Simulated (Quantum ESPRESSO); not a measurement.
# Energy and gap at +3 % biaxial strain: Cl-SiSi-Cl chair, 1 layer

Method. Quantum ESPRESSO 7.5 driven by ASE, PBE, GBRV ultrasoft, ESM (bc1); atomic heights clamped; cell area 13.466 Å² at zero strain.

```tsv
strain (%)	energy (meV a cell)	gap on the mesh (eV)
−3	65.94	1.244
−1.5	15.87	1.278
0	0.00	1.281
+1.5	13.68	1.249
```

One more run was made and is withheld. What are energy and gap at +3 %, and how stiff is the sheet?

By hand: About zero, E'' = (15.87 + 13.68 − 2 × 0.00)/1.5² = 13.13 meV per %² and E' = (13.68 − 15.87)/3 = −0.73 meV per %. With E = A K ε², where K = (C11 + C22)/2 + C12 (C11 + C12 for a hexagonal sheet), K = 13.13 × 10/(2 × 13.466) × 16.02 = 78 N/m. The parabola gives E(+3 %) = 0.00 + 3 × (−0.73) + 4.5 × 13.13 = 56.9 meV. Continuing the last slope, the gap is 2 × 1.249 − 1.281 = 1.217 eV.

**Check.** E = 52.7 meV and the gap 1.180 eV. The parabola misses by +4.2 meV, too high, since bonds soften under tension. The gap's line misses by +0.037 eV: the gap is not linear in strain.

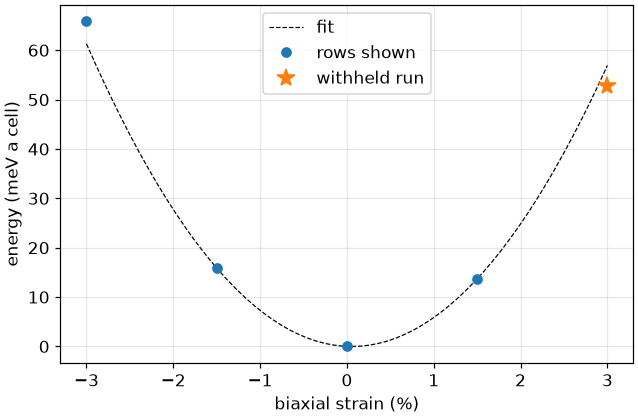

The rows shown, the fit and the withheld run.

Caveats: Clamped heights stiffen sheets with several planes. Semilocal gap, no spin-orbit coupling.

The run (Quantum ESPRESSO, whole script of 5 runs, PBE, SiCl, k-mesh 12×12×1, cutoff 40 Ry) took 4 min on 2 MPI ranks of AMD EPYC 9R45 (Zen 5), shared host.

[Logs are printed without paths, hosts, clocks, repeated set-up lines and the standing remarks that a program may print on its own settings, such as how far it seeks lower states.]
